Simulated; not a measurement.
CdSeO3

Input file:

```
crystal:
  lattice:
    - [2.9898051271, 1.7261647949, 3.0054879241]
    - [-2.9898051271, 1.7261647949, 3.0054879241]
    - [0.0, -3.4523295898, 3.0054879242]
  atoms:
    - { symbol: Cd, position: [0.4960852228, 0.4960852228, 0.4960852228] }
    - { symbol: Se, position: [0.1728968973, 0.1728968973, 0.1728968973] }
    - { symbol: O, position: [0.4119057956, 0.4119057956, 0.9859063387] }
    - { symbol: O, position: [0.4119057956, 0.9859063387, 0.4119057956] }
    - { symbol: O, position: [0.9859063387, 0.4119057956, 0.4119057956] }
basis:
  ecutwfc: 420
kpoints:
  mp_grid: { grid: [6, 6, 6] }
hamiltonian:
  xc: pbe
scf:
  occupations: { method: gaussian, width: 0.02 }
output:
  forces: true
  stress: true
  eigenvalues: true
  write_density: true
  write_potential: true
  elf: true
  volumetric_format: npy
relax:
  adjacent_minimum: "off"
  f_tol: 0.01
  max_steps: 30
  cell: { stress_tol: 0.1, fix: [volume] }
```

Run with:

```sh
dft run input.yaml --threads 1 --pin off --max-ram 2560MiB --backend cpu --events-out ev --progress --plain --runs-dir out
```

Below, planes, directions and counts refer to the conventional cell (a = 6.01 Å, b = 6.01 Å, c = 8.94 Å, α = 90.00°, β = 90.00°, γ = 120.00°).

The fields are those of the run's last geometry, not of the input's.

Space group R3m; a structure generated by program, which may or may not match a known phase; changed on purpose from its base cell (volume × 0.97, shape and atoms relaxed).

Computed with DFT PBE, scalar-relativistic, plane waves, PAW.

The density is the valence pseudo-density of a PAW calculation; it isn't the true density close to the nuclei.

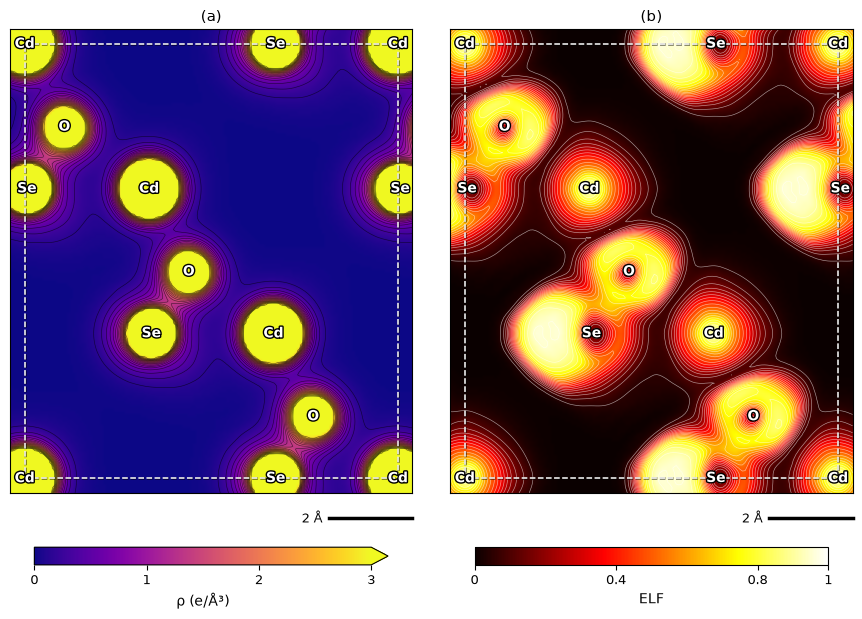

Figure 1. (a) valence electron density; (b) ELF on the (110) plane of the conventional cell.

Question: What does the map show?

Answer:
- The section cuts through Cd, Se and O sites.
- Se–O (1.73 Å): ρ at the midpoint is about 1.4 e/Å³; the ELF peaks at about 0.75 between the atoms, as expected for a shared but strongly polarised pair.
- Cd–O (2.21 Å): ρ is about 0.47 e/Å³ halfway; the ELF peaks at about 0.85 in the valence shell of O, 0.6 Å from its nucleus, and drops to about 0.10 between the two atoms (no shared electron pair shows on this line).
- Cd–O (2.51 Å): ρ at the midpoint is about 0.25 e/Å³; the ELF is about 0.10 at the midpoint (no localised pair shows between them).
- The density dies away to nearly zero in the voids.
- The ELF also peaks beside Se, away from the bonds: lone-pair regions.
- The features right at Cd lie inside the PAW spheres, where the map follows smoothed inner orbitals and isn't to be read closely.

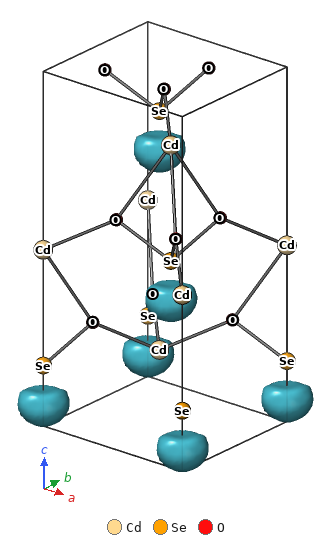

Figure 2. Isosurface of the ELF at 0.9 (cyan), seen slightly off an axis. Core shells and regions of very low density are left out. Sticks mark near contacts.

Question: What do the ELF domains correspond to?

Answer: The ELF exceeds this value in three lobes on Se, pointing away from the bonds (lone pairs), counted in one cell of 15 atoms. Regions shared between cells count once.

Question: Does the calculation give a band gap?

Answer: It is gapped, with a Kohn–Sham gap of 3.4 eV on the k-point mesh (the band edges may lie off the mesh, which would make the gap smaller).

Time and hardware: the PBE fixed-volume relaxation behind this (5 atoms in its input) needed 86 s (wall time) on one thread of AMD EPYC (Zen 3), with a peak memory of 0.41 GiB. The host was shared, so the time is rough. The program was a development build.
